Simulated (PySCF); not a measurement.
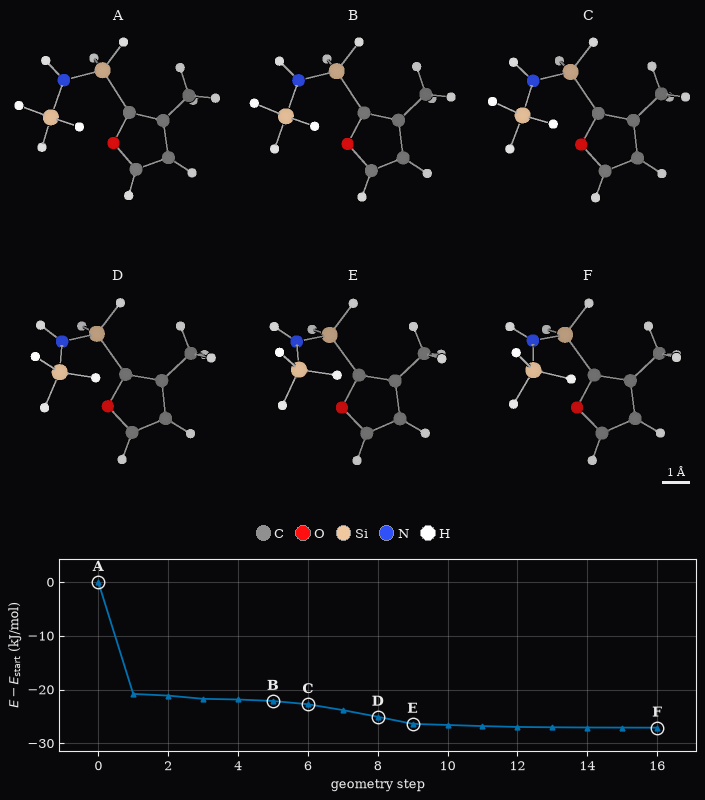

Frames of a relaxation of C$_{5}$H$_{11}$NOSi$_{2}$, marked on the history of the run. Style: ball-and-stick. Shown at a tilt.

The start comes from GFN2-xTB. Its atoms were then displaced at random by about 0.01 Å.

Computed with PBE0-D3(BJ)/def2-SVP geometry optimisation, gas phase (PySCF). 

**Describe the path.**

After 16 geometry steps the energy has fallen by 27.1 kJ/mol. The largest move after the best rigid fit is that of an H atom, 1.37 Å. By element the largest moves are H 1.37 Å, O 0.96 Å, C 0.74 Å, Si 0.63 Å, N 0.14 Å. Some distances before and after: C–C 1.404 → 1.362 Å, H–Si 1.457 → 1.497 Å, C–O 1.303 → 1.340 Å, C–C 1.456 → 1.492 Å. Bond angles that change, for instance: N–Si–H 104.1° → 109.1°, C–C–H 128.1° → 133.0°, O–C–H 120.6° → 116.4°. Among other motions, torsion angles change about C–Si by about 45°, N–Si by about 25°. From step 0 to 5: an H atom moves most (0.25 Å), energy −22.1 kJ/mol. From step 5 to 6: an H atom moves most (0.19 Å), energy −0.61 kJ/mol. From step 6 to 8: an H atom moves most (0.59 Å), energy −2.33 kJ/mol. From step 8 to 9: an H atom moves most (0.41 Å), energy −1.32 kJ/mol. From step 9 to 16: an H atom moves most (0.16 Å), energy −0.71 kJ/mol.

```
step  E − E(0), kJ/mol
   0              0.00
   1            -20.82
   2            -21.13
   3            -21.73
   4            -21.85
   5            -22.13
   6            -22.74
   7            -23.83
   8            -25.07
   9            -26.39
  10            -26.60
  11            -26.80
  12            -26.96
  13            -27.03
  14            -27.07
  15            -27.08
  16            -27.10
```

The PBE0-D3(BJ)/def2-SVP geometry optimisation behind this (20 atoms in its input) took 3.8 min of wall time on one thread of Intel Xeon 6975P-C, with a peak memory of 0.93 GiB. The host was shared, so the time is rough.
